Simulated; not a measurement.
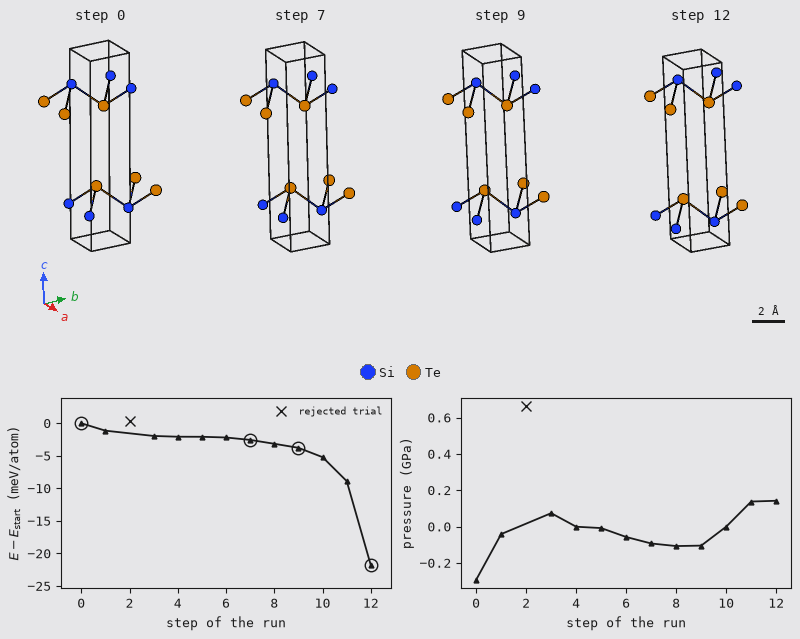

Frames of a relaxation of solid SiTe (a generated structure, set up in P-1), marked on the history of the run. The picture is a ball-and-stick view of the cell of the calculation, seen slightly off an axis.

Computed with DFT PBE, scalar-relativistic, plane waves, PAW. Settings: plane-wave cutoff 420 eV; k-point mesh 8 × 8 × 4; occupations gaussian; smearing width 0.02 eV; no spin polarisation; cell and atoms relaxed; force threshold 0.01 eV/Å; at most 80 steps.

Describe the path.

Answer. The run was cut off at its time limit before the relaxation converged, so the last structure is only a point on the way. The largest moves relative to the cell, 1.04 Å, are those of Si atoms. By element the largest moves are Si 1.04 Å, Te 0.94 Å. The volume changes by −4.7 %, with a 3.845 → 3.868 Å (+0.6 %), b 3.845 → 3.847 Å (0.0 %), c 12.517 → 12.027 Å (−3.9 %), α 91.3° → 93.9°, β 90.9° → 92.3°, γ 118.9° → 119.9°. Some distances before and after: Si–Te 2.705 → 2.689 Å, Si–Te 2.687 → 2.693 Å. The space group stays P-1 (No. 2). After 11 accepted moves (12 points after the start) the energy has fallen by 21.8 meV per atom. The largest force component goes from 0.0029 to 0.11 eV/Å. The pressure goes from −0.29 to 0.14 GPa. The line search rejected the trial step at point 2 of the run. From step 0 to 7: Si atoms move most (0.35 Å), volume −1.3 %, energy −2.6 meV per atom. From step 7 to 9: Si atoms move most (0.38 Å), volume −0.6 %, energy −1.2 meV per atom. From step 9 to 12: Si atoms move most (0.52 Å), volume −2.9 %, energy −18.0 meV per atom.

```json
{"step": "0", "E − E(0), meV/atom": "0.00", "largest force component, eV/Å": "0.0029", "pressure, GPa": "-0.29", "volume, Å³/atom": "40.458", "note": ""}
{"step": "1", "E − E(0), meV/atom": "-1.14", "largest force component, eV/Å": "0.1324", "pressure, GPa": "-0.04", "volume, Å³/atom": "39.551", "note": ""}
{"step": "2", "E − E(0), meV/atom": "0.37", "largest force component, eV/Å": "0.2739", "pressure, GPa": "0.66", "volume, Å³/atom": "39.584", "note": "rejected"}
{"step": "3", "E − E(0), meV/atom": "-1.95", "largest force component, eV/Å": "0.0166", "pressure, GPa": "0.07", "volume, Å³/atom": "39.687", "note": ""}
{"step": "4", "E − E(0), meV/atom": "-2.07", "largest force component, eV/Å": "0.0012", "pressure, GPa": "0.00", "volume, Å³/atom": "39.853", "note": ""}
{"step": "5", "E − E(0), meV/atom": "-2.08", "largest force component, eV/Å": "0.0020", "pressure, GPa": "-0.01", "volume, Å³/atom": "39.868", "note": ""}
{"step": "6", "E − E(0), meV/atom": "-2.19", "largest force component, eV/Å": "0.0189", "pressure, GPa": "-0.06", "volume, Å³/atom": "39.946", "note": ""}
{"step": "7", "E − E(0), meV/atom": "-2.56", "largest force component, eV/Å": "0.0332", "pressure, GPa": "-0.09", "volume, Å³/atom": "39.931", "note": ""}
{"step": "8", "E − E(0), meV/atom": "-3.15", "largest force component, eV/Å": "0.0441", "pressure, GPa": "-0.11", "volume, Å³/atom": "39.836", "note": ""}
{"step": "9", "E − E(0), meV/atom": "-3.77", "largest force component, eV/Å": "0.0526", "pressure, GPa": "-0.10", "volume, Å³/atom": "39.697", "note": ""}
{"step": "10", "E − E(0), meV/atom": "-5.21", "largest force component, eV/Å": "0.0188", "pressure, GPa": "0.00", "volume, Å³/atom": "39.241", "note": ""}
{"step": "11", "E − E(0), meV/atom": "-8.89", "largest force component, eV/Å": "0.0538", "pressure, GPa": "0.14", "volume, Å³/atom": "38.785", "note": ""}
{"step": "12", "E − E(0), meV/atom": "-21.82", "largest force component, eV/Å": "0.1065", "pressure, GPa": "0.14", "volume, Å³/atom": "38.555", "note": ""}
```

Run time: the PBE cell relaxation behind this (4 atoms in its input) was stopped at its time limit after 13 min of wall time on one thread of Arm Neoverse N1, with a peak memory of 0.68 GiB. Launch command: `dft run input.yaml --threads 1 --pin off --max-ram 2560MiB --backend cpu --events-out ev --progress --plain --runs-dir out`. The host was shared with other jobs. The program was a development build.
